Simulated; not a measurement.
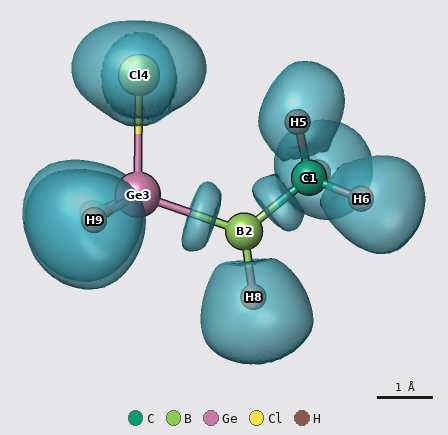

Figure. CH6BClGe. Isosurface of the electron localisation function at 0.8 (cyan), seen across its widest extent. Only the valence region is drawn (cores and ρ < 0.01 e/Å³ removed).

Level of theory: RKS r2SCAN/def2-SVP.

| atom | x (Å) | y (Å) | z (Å) |
| --- | --- | --- | --- |
| C | -1.1658 | 0.9038 | -0.3642 |
| B | -0.3773 | -0.3424 | -0.8272 |
| Ge | 1.2678 | -1.0202 | 0.2145 |
| Cl | 1.6862 | 0.3847 | 1.8463 |
| H | -0.6122 | 1.5988 | 0.2847 |
| H | -1.7117 | 1.4372 | -1.1576 |
| H | -1.9530 | 0.4515 | 0.2825 |
| H | -0.7450 | -1.0074 | -1.7717 |
| H | 2.5626 | -1.0875 | -0.6160 |
| H | 1.0739 | -2.3891 | 0.8938 |

> Where are the electrons localised?

The surface consists of one region between bonded B–C atoms (shared pairs), one region between bonded B–Ge atoms (shared pairs), six regions around hydrogen nuclei and one region wrapped around Cl (its valence shell).

Values along some short contacts:
C–B (1.55 Å): the ELF peaks at about 0.95 between the atoms (localised, covalent bonding). Ge–B (2.06 Å): the ELF peaks at about 0.95 between the atoms (localised, covalent bonding).

The r2SCAN/def2-SVP relaxation behind this (10 atoms in its input) took 58 s on 2 threads of Arm Neoverse V1, with a peak memory of 0.17 GiB. Command: `dft run input.yaml --threads 2 --pin off --max-ram 3072MiB --backend cpu --events-out ev --progress --plain --runs-dir out`. The host was shared, and the program was a development build.
